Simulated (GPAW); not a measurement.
**CH4OSi: excited-state calculation**

- system: CH4OSi, SMILES CO[SiH]
- method: DELTA-SCF (LDA (PW92))/real-space grid, UKS, scalar-relativistic datasets (GPAW 26.7.0)

The geometry comes from this level: PBE0-D4/def2-TZVP.

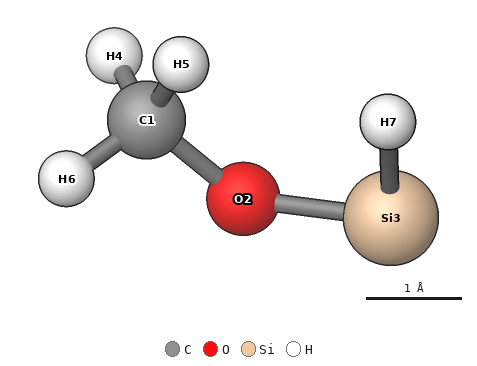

The input geometry (ball-and-stick view, seen at a tilt; atoms are numbered from 1 in the order of the input). Bond lengths as drawn: C–H 1.09 to 1.10 Å, C–O 1.41 Å, H–Si 1.55 Å and O–Si 1.64 Å.

**The input (run.py)**
```python
from ase.io import read
from gpaw import GPAW
from gpaw.directmin.tools import excite
from gpaw.mom import prepare_mom_calculation

# Structure
mol = read('ch4osi.sdf')
mol.center(vacuum=4.5)

# DFT calculator
calc = GPAW(mode='fd',
            symmetry='off',
            h=0.2,
            nbands=13,
            spinpol=True,
            occupations={'name': 'fixed-uniform'},
            xc='LDA',
            maxiter=100,
            txt='-')
mol.calc = calc
e0 = mol.get_potential_energy()
calc.write('gs.gpw', mode='all')

# Delta-SCF with the maximum overlap method
gaps = {}
for name, spins in [('mixed', (0, 0)), ('triplet', (0, 1))]:
    calc = GPAW('gs.gpw', txt=f'{name}.txt')
    mol = calc.get_atoms()
    f_sn = excite(calc, -1, 0, spin=spins)
    prepare_mom_calculation(calc, mol, f_sn)
    gaps[name] = mol.get_potential_energy() - e0
    print(f'{name:8} {gaps[name]:.3f} eV')
singlet = 2 * gaps['mixed'] - gaps['triplet']
print(f'Spin-purified singlet: {singlet:.3f} eV')
```

**File ch4osi.sdf**
```

     RDKit          3D

  7  6  0  0  0  0  0  0  0  0999 V2000
   -0.5124    0.4855   -0.3385 C   0  0  0  0  0  0  0  0  0  0  0  0
   -0.4432   -0.4465    0.7176 O   0  0  0  0  0  0  0  0  0  0  0  0
    0.7969   -1.3873    1.2299 Si  0  0  0  0  0  3  0  0  0  0  0  0
   -1.2964    0.1808   -1.0355 H   0  0  0  0  0  0  0  0  0  0  0  0
    0.4438    0.5475   -0.8687 H   0  0  0  0  0  0  0  0  0  0  0  0
   -0.7693    1.4675    0.0654 H   0  0  0  0  0  0  0  0  0  0  0  0
    1.8417   -0.9156    0.1841 H   0  0  0  0  0  0  0  0  0  0  0  0
  2  1  1  0
  3  2  2  0
  4  1  1  0
  5  1  1  0
  6  1  1  0
  7  3  1  0
M  CHG  2   2   1   3  -1
M  END
$$$$
```

Hardware: 1 thread of Intel Xeon (Granite Rapids), 64 GiB of memory available, shared host.

Launch command:
```bash
python3 run.py
```

**What the program printed**
```
__  _  _
 | _ |_)|_||  |
 |__||  | ||/\| - 26.7.0

units:  Angstrom and eV
cores:  1
OpenMP: False

Versions:
  Python: 3.12.14
  ASE:    3.29.0
  Numpy:  2.5.5
  Scipy:  1.18.1
  Libxc:  7.0.0

        _gpaw.cpython-312-x86_64-linux-gnu.so

Input parameters:
  mode=FD(),
  h=0.2,
  maxiter=100,
  nbands=13,
  occupations=Occupations(name='fixed-uniform'),
  spinpol=True,
  symmetry=Symmetry(point_group=False, time_reversal=False),
  xc=XC(name='LDA')

Diagonalizing LCAO Hamiltonian
Converting LCAO to fd mode
        .-----------------------------.
       /|                             |
      / |                             |
     /  |                             |
    /   |                             |
   /    |                             |
  /     |                             |
 *      |                             |
 |      |                             |
 |      |                             |
 |      |        OH Si                |
 |      |         C H  H              |
 |      |       H                     |
 |      |                             |
 |      .-----------------------------.
 |     /                             /
 |    /                             /
 |   /                             /
 |  /                             /
 | /                             /
 |/                             /
 *-----------------------------*

Atoms  # Å, Bohr magnetons
|   | symbol |        x |        y |        z |    initial magnetic moments |
|---|--------|----------|----------|----------|-----------------------------|
| 0 |      C | 5.284000 | 6.372800 | 5.197000 | ( 0.0000,  0.0000,  0.0000) |
| 1 |      O | 5.353200 | 5.440800 | 6.253100 | ( 0.0000,  0.0000,  0.0000) |
| 2 |     Si | 6.593300 | 4.500000 | 6.765400 | ( 0.0000,  0.0000,  0.0000) |
| 3 |      H | 4.500000 | 6.068100 | 4.500000 | ( 0.0000,  0.0000,  0.0000) |
| 4 |      H | 6.240200 | 6.434800 | 4.666800 | ( 0.0000,  0.0000,  0.0000) |
| 5 |      H | 5.027100 | 7.354800 | 5.600900 | ( 0.0000,  0.0000,  0.0000) |
| 6 |      H | 7.638100 | 4.971700 | 5.719600 | ( 0.0000,  0.0000,  0.0000) |

Unit cell  # Å
| periodic |         x |         y |         z |   lengths |    angles |
|----------|-----------|-----------|-----------|-----------|-----------|
|       no | 12.138100 |  0.000000 |  0.000000 | 12.138100 | 90.000000 |
|       no |  0.000000 | 11.854800 |  0.000000 | 11.854800 | 90.000000 |
|       no |  0.000000 |  0.000000 | 11.265400 | 11.265400 | 90.000000 |

Number of symmetries: 1
Symmetry operations  # r_c * U_cc + t_c -> r_c
|   | kind |            matrix            |
|---|------|------------------------------|
| 0 |  E   |  1, 0, 0,  0, 1, 0,  0, 0, 1 |

BZ-sampling:
  Number of BZ points: 1
  Number of IBZ points: 1

  Monkhorst-Pack size: [1, 1, 1]
  Monkhorst-Pack shift: [0, 0, 0]

K-points  # in reciprocal-cell coordinates
|   |                                coordinates |     weight |
|---|--------------------------------------------|------------|
| 0 | (  0.00000000,   0.00000000,   0.00000000) | 1.00000000 |

Uniform wave function grid shape: (np.int64(59), np.int64(59), np.int64(55))
Spin-components: 2 (collinear spins)
Bands:           13
Projectors:      27
Spin-degeneracy: 1
Datatype:        float64

  Storage: CPU
  Wave functions: 39_822_640 bytes (39_822_640 per core)

Parallelization:
  kpt:    1
  domain: 1
  band:   1

Density:
  Valence electrons: 18.0
  Components: 2
  Grid points: [60 60 56]
  Charge: 0.0  # |e|

Potential:
  Grid points: [60 60 56]

species:
  C:
    name:    Carbon
    Z:       6.0
    valence: 4
    core:    2
    charge:  0.0  # [|e|]
    file:    C.LDA.gz
    compensation charges:
      type: gauss
      rc: 0.20  # [Å]
      lmax: 2
    cutoffs:
      filter: 1.14  # [Å]
      core: 1.14  # [Å]
    projectors
    | kind |    occ | energy [eV] | rcut [Å] |
    |------|--------|-------------|----------|
    |   2s |  2.000 |     -13.639 |    0.635 |
    |   2p |  2.000 |      -5.414 |    0.635 |
    |    s |        |      13.573 |    0.635 |
    |    p |        |      21.797 |    0.635 |
    |    d |        |       0.000 |    0.635 |

    Using partial waves for C as LCAO basis

  O:
    name:    Oxygen
    Z:       8.0
    valence: 6
    core:    2
    charge:  0.0  # [|e|]
    file:    O.LDA.gz
    compensation charges:
      type: gauss
      rc: 0.21  # [Å]
      lmax: 2
    cutoffs:
      filter: 1.17  # [Å]
      core: 0.83  # [Å]
    projectors
    | kind |    occ | energy [eV] | rcut [Å] |
    |------|--------|-------------|----------|
    |   2s |  2.000 |     -23.752 |    0.688 |
    |   2p |  4.000 |      -9.195 |    0.598 |
    |    s |        |       3.459 |    0.688 |
    |    p |        |      18.016 |    0.598 |
    |    d |        |       0.000 |    0.619 |

    Using partial waves for O as LCAO basis

  Si:
    name:    Silicon
    Z:       14.0
    valence: 4
    core:    10
    charge:  0.0  # [|e|]
    file:    Si.LDA.gz
    compensation charges:
      type: gauss
      rc: 0.33  # [Å]
      lmax: 2
    cutoffs:
      filter: 1.86  # [Å]
      core: 2.06  # [Å]
    projectors
    | kind |    occ | energy [eV] | rcut [Å] |
    |------|--------|-------------|----------|
    |   3s |  2.000 |     -10.878 |    1.058 |
    |   3p |  2.000 |      -4.162 |    1.058 |
    |    s |        |      16.334 |    1.058 |
    |    p |        |      23.049 |    1.058 |
    |    d |        |       0.000 |    1.058 |

    Using partial waves for Si as LCAO basis

  H:
    name:    Hydrogen
    Z:       1.0
    valence: 1
    core:    0
    charge:  0.0  # [|e|]
    file:    H.LDA.gz
    compensation charges:
      type: gauss
      rc: 0.15  # [Å]
      lmax: 2
    cutoffs:
      filter: 0.85  # [Å]
      core: 0.53  # [Å]
    projectors
    | kind |    occ | energy [eV] | rcut [Å] |
    |------|--------|-------------|----------|
    |   1s |  1.000 |      -6.353 |    0.476 |
    |    s |        |      20.858 |    0.476 |
    |    p |        |       0.000 |    0.476 |

    Using partial waves for H as LCAO basis

Reference energy: -10953.939622  # eV

eigensolver:
  PPCG
  Converge bands: occupied
  niter=2

density mixing:
  MSR1-Mixer
  Pratt-step length: 0.05
  Maximum mixing coefficient: 0.75
  Old densities: 10
  SVD Regularization: 0.005
  Good broyden scale: 1.0
  Trust region scale: 1.0
  Backstep threshold: 4.0
  History deletion threshold: 6.0
  Fourier metric: weight=20.0, sigma=0.015

occupation numbers:
  Fixed-uniform occupations:
  [[1. 1. 1. 1. 1. 1. 1. 1. 1. 0. 0. 0. 0.]
   [1. 1. 1. 1. 1. 1. 1. 1. 1. 0. 0. 0. 0.]]

FastPoissonSolver using
    Stencil: 6*3+1=19 point O(h^6) finite-difference Laplacian
    FFT axes: []
    FST axes: [np.int64(2), np.int64(0), np.int64(1)]

xc functional:
  name: None
interpolation: tri-quintic # 5. degree polynomial

Initialization done in: 3.303 s

convergence criteria:
- Maximum [total energy] change in last 3 cyles: 0.0005 eV / valence electron
- Maximum integral of absolute [dens]ity change: 0.0001 electrons / valence electron
- Maximum integral of absolute [eigenst]ate change: 4e-08 eV^2 / valence electron
maximum number of iterations: 100

SCF iterations
|iter     |     time |      energy | eigst |  dens |  magmom |
|---------|----------|-------------|-------|-------|---------|
|iter:   1| 00:00:04 |  -40.036896 | +1.14 |       |  +0.0000|
|iter:   2| 00:00:06 |  -39.397562 | +0.01 | -0.61 |  +0.0000|
|iter:   3| 00:00:07 |  -36.435225 | +0.43 | -0.65 |  +0.0000|
|iter:   4| 00:00:09 |  -36.371149 | -0.31 | -1.24 |  +0.0000|
|iter:   5| 00:00:10 |  -36.367600 | -1.19 | -1.66 |  +0.0000|
|iter:   6| 00:00:11 |  -36.367934c| -1.90 | -2.25 |  +0.0000|
|iter:   7| 00:00:13 |  -36.367808c| -2.70 | -2.59 |  +0.0000|
|iter:   8| 00:00:15 |  -36.367818c| -3.60 | -3.02 |  +0.0000|
|iter:   9| 00:00:17 |  -36.367817c| -4.62 | -3.71 |  +0.0000|
|iter:  10| 00:00:19 |  -36.367818c| -5.11 | -4.01c|  +0.0000|
|iter:  11| 00:00:21 |  -36.367818c| -5.79 | -4.49c|  +0.0000|
|iter:  12| 00:00:22 |  -36.367818c| -6.51 | -4.93c|  +0.0000|
|iter:  13| 00:00:23 |  -36.367818c| -7.08 | -5.11c|  +0.0000|
|iter:  14| 00:00:24 |  -36.367818c| -7.50c| -5.63c|  +0.0000|

Converged in 14 steps
SCF loop duration: 21.555 s (1.540 s/step)
Energy contributions relative to reference atoms: (reference = -10953.939622)

Energy contributions:
  Kinetic:          40.697551
  Coulomb:         -43.947931
  Zero:              0.764256
  External:          0.000000
  Xc:              -33.881695
  Entropy:           0.000000
  Spinorbit:         0.000000
  ----------------------------
  Free energy:     -36.367818
  Extrapolated:    -36.367818

dipole moment: (-0.028852, 0.240722, -0.268470)  # |e|*Ang

Total magnetic moment: (0.000000, 0.000000, 0.000000)

Local magnetic moments
|        x |        y |        z |
|----------|----------|----------|
| 0.000000 | 0.000000 | 0.000000 |  # C    0
| 0.000000 | 0.000000 | 0.000000 |  # O    1
| 0.000000 | 0.000000 | 0.000000 |  # Si   2
| 0.000000 | 0.000000 | 0.000000 |  # H    3
| 0.000000 | 0.000000 | 0.000000 |  # H    4
| 0.000000 | 0.000000 | 0.000000 |  # H    5
| 0.000000 | 0.000000 | 0.000000 |  # H    6

Fermi level: -4.292
Eigenvalues  # (at kpt = [0.000, 0.000, 0.000])
| band index |      eig [eV] | occ [0-1] |      eig [eV] | occ [0-1] |
|------------|---------------|-----------|---------------|-----------|
|          0 |       -25.696 |     1.000 |       -25.696 |     1.000 |
|          1 |       -17.348 |     1.000 |       -17.348 |     1.000 |
|          2 |       -13.383 |     1.000 |       -13.383 |     1.000 |
|          3 |       -11.554 |     1.000 |       -11.554 |     1.000 |
|          4 |       -11.485 |     1.000 |       -11.485 |     1.000 |
|          5 |        -9.975 |     1.000 |        -9.975 |     1.000 |
|          6 |        -7.884 |     1.000 |        -7.884 |     1.000 |
|          7 |        -7.714 |     1.000 |        -7.714 |     1.000 |
|          8 |        -5.554 |     1.000 |        -5.554 |     1.000 |
|          9 |        -3.030 |     0.000 |        -3.030 |     0.000 |
|         10 |        -0.819 |     0.000 |        -0.819 |     0.000 |
|         11 |        -0.172 |     0.000 |        -0.172 |     0.000 |
|         12 |         0.483 |     0.000 |         0.483 |     0.000 |

Gap: 2.525 eV
Transition (v -> c):
  (s=0, k=0, n=8, [0.00, 0.00, 0.00]) -> (s=0, k=0, n=9, [0.00, 0.00, 0.00])
No difference between direct/indirect transitions
vacuum-level: 0.000  # V
# Writing to gs.gpw (mode='all')

timing:  # [seconds]
  Total: 25.959  # ━━━━━━━━━━━━━━━━━━━━━━━━━━━━━━━━━━━━━━━━━━━━━━━━━━━━━━━━━━
  Init:   3.302  # ━━━━━━━╸
  SCF:   21.555  # ━━━━━━━━━━━━━━━━━━━━━━━━━━━━━━━━━━━━━━━━━━━━━━━━

Max RSS: 865.027  # MiB
mixed    5.337 eV
triplet  5.186 eV
Spin-purified singlet: 5.488 eV
```

**Summary**

```json
{"quantity": "outcome", "value": "converged"}
{"quantity": "wall time", "value": "75 s"}
{"quantity": "peak memory", "value": "1 GiB"}
```
